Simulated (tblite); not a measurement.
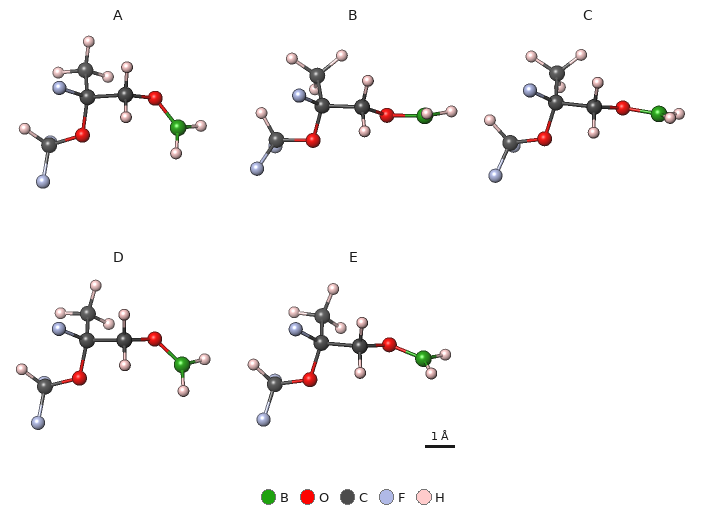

5 geometries from one relaxation of C4H8BF3O2, in shuffled order. A ball-and-stick model, seen at a tilt.

These are results of GFN2-xTB geometry optimisation, gas phase in tblite, not measurements. 

> Put them in the order of the run, from the start to the converged end.

B, C, E, D, A. They are steps 0, 42, 80, 112, 160, at +122.7 kJ/mol, +11.7 kJ/mol, +4.64 kJ/mol, +1.77 kJ/mol relative to the last. The largest move after the best rigid fit is that of an H atom, 1.70 Å. Largest moves by element: H 1.70 Å, F 0.90 Å, O 0.73 Å, B 0.67 Å, C 0.51 Å. Among the contacts that change: B–O 1.485 → 1.328 Å, C–F 1.398 → 1.337 Å, C–F 1.398 → 1.358 Å, C–H 1.126 → 1.087 Å. Among the angles between lasting bonds that change: B–O–C 104.4° → 124.5°, C–O–C 110.2° → 117.7°, O–C–H 105.5° → 111.9°. Groups turn about C–O by about 70°, C–C by about 45°, C–O by about 30°. After 160 geometry steps the energy has fallen by 122.7 kJ/mol. Cost: 1.1 s on 1 thread of Arm Neoverse V1 (shared host).
